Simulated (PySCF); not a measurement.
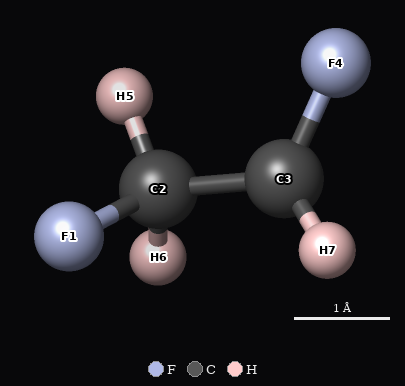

The structure as given in the input (ball-and-stick view, seen at a tilt; atoms are numbered from 1 in the order of the input).

Run report: C₂H₃F₂, geometry relaxation

C₂H₃F₂, multiplicity 2, computed with PBE0-D3(BJ)/def2-SVP geometry optimisation, gas phase (PySCF 2.14.0).

The program's output:
```
step   0  E = -277.12675078  max force = 0.020401
step   1  E = -277.12855777  max force = 0.004568
step   2  E = -277.12732113  max force = 0.011996
step   3  E = -277.12840509  max force = 0.005474
step   4  E = -277.12871184  max force = 0.002017
step   5  E = -277.12891511  max force = 0.001253
step   6  E = -277.12915899  max force = 0.001797
step   7  E = -277.12942675  max force = 0.001886
step   8  E = -277.12962862  max force = 0.001121
step   9  E = -277.12965173  max force = 0.000352
step  10  E = -277.12965627  max force = 0.000173
optimisation converged
```

Trajectory as extended XYZ (Å, eV, eV/Å), 11 frames, from step=0 to step=10:
```
7
Properties=species:S:1:pos:R:3:forces:R:3 step=0 energy=-7541.00299
F     1.4016    0.2115   -1.2966   -0.0614   0.1095  -0.0244
C     0.7284   -0.2146   -0.1564    0.3086   0.1193  -0.7402
C    -0.6321    0.3362   -0.1043    0.2020   0.2531   1.0491
F    -0.9451    1.1586    0.9049    0.1623  -0.1883  -0.3464
H     1.3165    0.1143    0.7056   -0.0955  -0.0457   0.4177
H     0.7308   -1.3123   -0.2237   -0.0918  -0.1972   0.1918
H    -1.3138    0.3672   -0.9340   -0.4243  -0.0507  -0.5475
7
Properties=species:S:1:pos:R:3:forces:R:3 step=1 energy=-7541.05216
F     1.3767    0.1581   -1.2981   -0.0230   0.0075   0.1078
C     0.7101   -0.2552   -0.1553   -0.0622  -0.0061  -0.1068
C    -0.6395    0.3391   -0.0563    0.2349   0.0491  -0.0647
F    -0.7487    1.3919    0.7461   -0.1358   0.1172   0.0176
H     1.2879    0.0514    0.7334   -0.0021  -0.0526  -0.0250
H     0.6529   -1.3560   -0.1859   -0.0095  -0.0356  -0.0246
H    -1.3527    0.3324   -0.8900   -0.0022  -0.0795   0.0958
7
Properties=species:S:1:pos:R:3:forces:R:3 step=2 energy=-7541.01851
F     1.3882    0.1442   -1.3081   -0.0087   0.0003   0.0229
C     0.7238   -0.2579   -0.1627    0.0393   0.5157   0.3887
C    -0.6031    0.3782   -0.0403   -0.6169  -0.1578  -0.4925
F    -0.8489    1.4233    0.7452    0.6137  -0.1575   0.0749
H     1.3269    0.0197    0.7174    0.0842  -0.0804   0.0363
H     0.6294   -1.3570   -0.2006   -0.0875   0.0343  -0.0256
H    -1.3297    0.3110   -0.8570   -0.0241  -0.1547  -0.0048
7
Properties=species:S:1:pos:R:3:forces:R:3 step=3 energy=-7541.04801
F     1.3765    0.1502   -1.3049   -0.0103   0.0127   0.0480
C     0.7166   -0.2575   -0.1584   -0.0091   0.2458   0.1662
C    -0.6232    0.3532   -0.0442   -0.2177   0.0255  -0.2707
F    -0.8035    1.4072    0.7467    0.2815  -0.0807   0.0327
H     1.3097    0.0377    0.7230    0.0442  -0.0632   0.0221
H     0.6442   -1.3582   -0.1905   -0.0514   0.0096  -0.0218
H    -1.3335    0.3290   -0.8779   -0.0372  -0.1497   0.0234
7
Properties=species:S:1:pos:R:3:forces:R:3 step=4 energy=-7541.05635
F     1.3780    0.1555   -1.2989    0.0114   0.0179   0.0232
C     0.7132   -0.2550   -0.1569   -0.0150   0.0744   0.0509
C    -0.6293    0.3482   -0.0519   -0.0224   0.0696  -0.1027
F    -0.7764    1.4022    0.7451    0.0774  -0.0056  -0.0027
H     1.3017    0.0410    0.7275    0.0045  -0.0494   0.0181
H     0.6437   -1.3559   -0.1895   -0.0208  -0.0032  -0.0287
H    -1.3443    0.3255   -0.8815   -0.0351  -0.1037   0.0419
7
Properties=species:S:1:pos:R:3:forces:R:3 step=5 energy=-7541.06189
F     1.3875    0.1650   -1.2898    0.0282   0.0250   0.0041
C     0.7124   -0.2528   -0.1568   -0.0295  -0.0157   0.0165
C    -0.6285    0.3519   -0.0557    0.0592   0.0644  -0.0058
F    -0.7593    1.4152    0.7317   -0.0035   0.0124  -0.0400
H     1.2977    0.0292    0.7342   -0.0095  -0.0288   0.0147
H     0.6363   -1.3533   -0.1998   -0.0090   0.0034  -0.0341
H    -1.3594    0.3064   -0.8699   -0.0359  -0.0607   0.0448
7
Properties=species:S:1:pos:R:3:forces:R:3 step=6 energy=-7541.06852
F     1.4037    0.1787   -1.2757    0.0309   0.0284  -0.0073
C     0.7122   -0.2510   -0.1568   -0.0280  -0.0796  -0.0042
C    -0.6251    0.3580   -0.0585    0.0924   0.0522   0.0548
F    -0.7412    1.4394    0.7053   -0.0481   0.0313  -0.0510
H     1.2933    0.0093    0.7435   -0.0183  -0.0108   0.0120
H     0.6246   -1.3500   -0.2177    0.0037   0.0097  -0.0372
H    -1.3807    0.2772   -0.8461   -0.0325  -0.0311   0.0328
7
Properties=species:S:1:pos:R:3:forces:R:3 step=7 energy=-7541.07581
F     1.4242    0.1994   -1.2558    0.0204   0.0277  -0.0084
C     0.7123   -0.2504   -0.1567   -0.0110  -0.0970  -0.0151
C    -0.6201    0.3646   -0.0587    0.0723   0.0406   0.0692
F    -0.7220    1.4752    0.6631   -0.0525   0.0295  -0.0396
H     1.2872   -0.0186    0.7553   -0.0142  -0.0001   0.0091
H     0.6118   -1.3461   -0.2451    0.0087   0.0129  -0.0300
H    -1.4067    0.2376   -0.8082   -0.0237  -0.0136   0.0147
7
Properties=species:S:1:pos:R:3:forces:R:3 step=8 energy=-7541.08130
F     1.4479    0.2348   -1.2282   -0.0042   0.0138   0.0028
C     0.7132   -0.2501   -0.1576    0.0160  -0.0576  -0.0219
C    -0.6146    0.3699   -0.0541    0.0127   0.0249   0.0397
F    -0.7011    1.5211    0.6021   -0.0230   0.0120  -0.0091
H     1.2808   -0.0580    0.7683   -0.0006   0.0022   0.0032
H     0.6000   -1.3396   -0.2889    0.0076   0.0069  -0.0110
H    -1.4394    0.1835   -0.7477   -0.0086  -0.0021  -0.0036
7
Properties=species:S:1:pos:R:3:forces:R:3 step=9 energy=-7541.08193
F     1.4505    0.2505   -1.2216   -0.0059   0.0051   0.0009
C     0.7139   -0.2504   -0.1594    0.0120  -0.0111  -0.0099
C    -0.6134    0.3702   -0.0490   -0.0063   0.0056   0.0181
F    -0.6961    1.5328    0.5872   -0.0013  -0.0023  -0.0033
H     1.2821   -0.0718    0.7691    0.0007  -0.0010   0.0002
H     0.5988   -1.3373   -0.3069    0.0014   0.0022  -0.0038
H    -1.4490    0.1677   -0.7254   -0.0007   0.0016  -0.0022
7
Properties=species:S:1:pos:R:3:forces:R:3 step=10 energy=-7541.08205
F     1.4478    0.2584   -1.2219   -0.0037   0.0013   0.0000
C     0.7143   -0.2504   -0.1615    0.0042   0.0070  -0.0034
C    -0.6133    0.3691   -0.0445   -0.0089  -0.0041   0.0074
F    -0.6939    1.5346    0.5866    0.0061  -0.0040   0.0013
H     1.2849   -0.0774    0.7667    0.0019  -0.0016  -0.0016
H     0.5992   -1.3362   -0.3157   -0.0003  -0.0001  -0.0022
H    -1.4523    0.1634   -0.7158    0.0007   0.0014  -0.0016
```

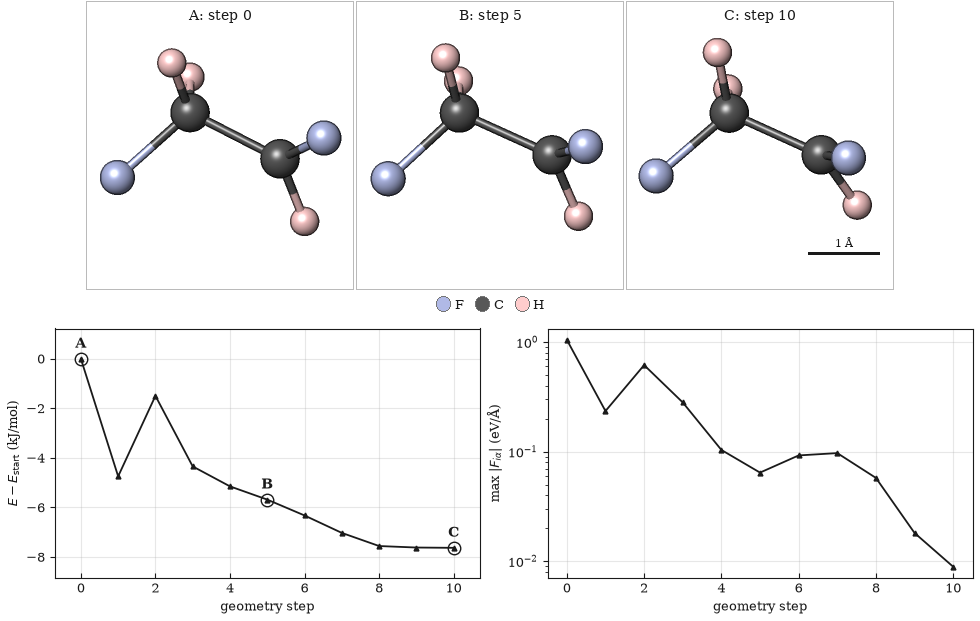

Frames of the relaxation (ball-and-stick view, seen at a tilt) above the curves, on which the letters mark them (steps are counted from 0).

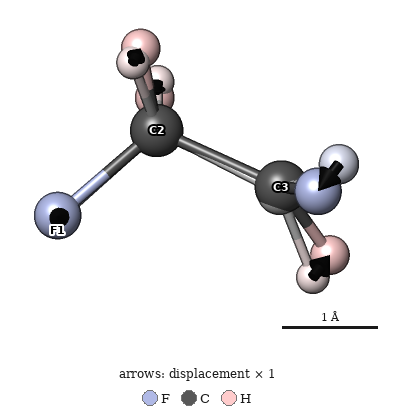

Start (faint) and end (solid) with the displacements as black arrows, at true length (ball-and-stick view, seen at a tilt). The two geometries are laid on each other by the best rigid fit. Over 10 geometry steps the energy falls by 7.63 kJ/mol. Largest force component: 1 eV/Å at the start, 0.0089 eV/Å at the end. The largest move after the best rigid fit is that of F4, 0.38 Å. By element the largest moves are F 0.38 Å, H 0.34 Å, C 0.06 Å. Distances before and after: C3–H7 1.074 → 1.094 Å, C3–F4 1.339 → 1.328 Å, C2–H5 1.094 → 1.103 Å, F1–C2 1.391 → 1.386 Å. Among the angles that change: F1–C2–H6 104.7° → 108.0°, C3–C2–H6 112.2° → 109.4°. (Atoms are counted from 1 in the order of the input.)

This output came from the following input.

The input:
```
{"job": {"xc": "PBE0", "basis": "def2-SVP", "d3": "d3bj", "grid": 1, "kind": "geom"}, "charge": 0, "multiplicity": 2}
F      1.401547     0.211528    -1.296555
C      0.728415    -0.214618    -0.156368
C     -0.632076     0.336250    -0.104326
F     -0.945083     1.158604     0.904912
H      1.316474     0.114250     0.705629
H      0.730815    -1.312348    -0.223725
H     -1.313797     0.367165    -0.933981
```

The first line tells a small driver script what to run in PySCF; the rest is the geometry in Å.

Launched with:
```bash
OMP_NUM_THREADS=1 python <driver script> task.json out
```

Results in brief:

- outcome: converged
- total energy: −277.129656 hartree
- ⟨S²⟩: 0.754
- dipole moment: 1.82 D
- point group: C1
- hardware: 1 CPU thread, shared host
- wall time: 23 s
- peak memory: 0.5 GiB

Hardware used: one thread of Arm Neoverse V1. The machine was shared with other jobs.
